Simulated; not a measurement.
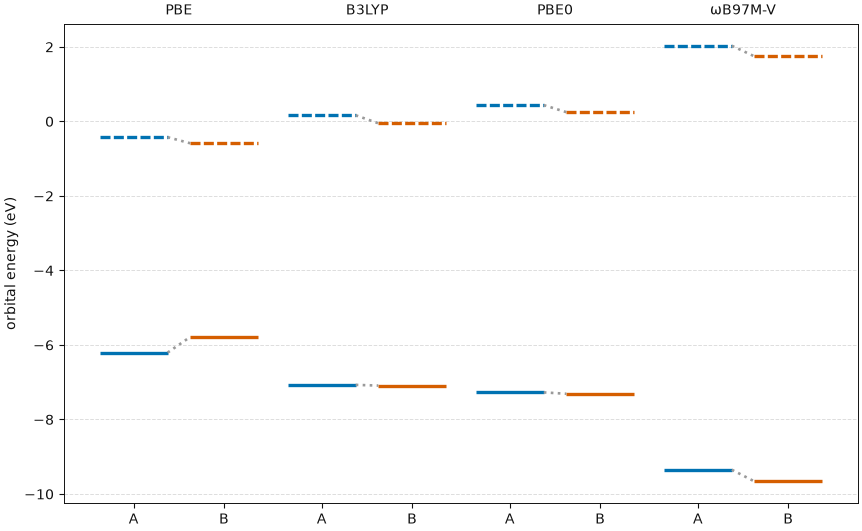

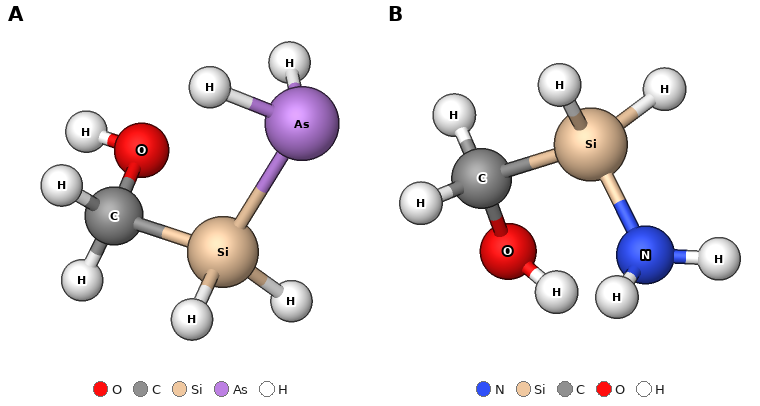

One change: A, CH₇AsOSi (SMILES OC[SiH2][AsH2]), becomes B, CH₇NOSi (SMILES N[SiH2]CO). AsH₂ on Si is replaced by NH₂. HOMO (solid) and LUMO (dashed) computed in def2-TZVPP at PBE0-D4/def2-TZVP geometries, both minima by their frequencies, gas phase. Empty levels above zero depend strongly on the basis.

Q: What does the change do to HOMO and LUMO?

A: PBE: the HOMO rises by 0.42 eV, the LUMO falls by 0.16 eV, and the separation goes from 5.78 to 5.20 eV. B3LYP: the HOMO falls by 0.02 eV, the LUMO falls by 0.21 eV, and the separation goes from 7.24 to 7.04 eV. PBE0: the HOMO falls by 0.04 eV, the LUMO falls by 0.19 eV, and the separation goes from 7.71 to 7.56 eV. ωB97M-V: the HOMO falls by 0.31 eV, the LUMO falls by 0.28 eV, and the separation goes from 11.38 to 11.41 eV.

Q: Do the functionals agree on the effect?

A: Not on every direction; the HOMO shift lies between −0.31 and 0.42 eV and the LUMO shift between −0.28 and −0.16 eV, while the separations themselves differ by up to 6.2 eV between functionals.

Caveats: one conformer of each flexible molecule.
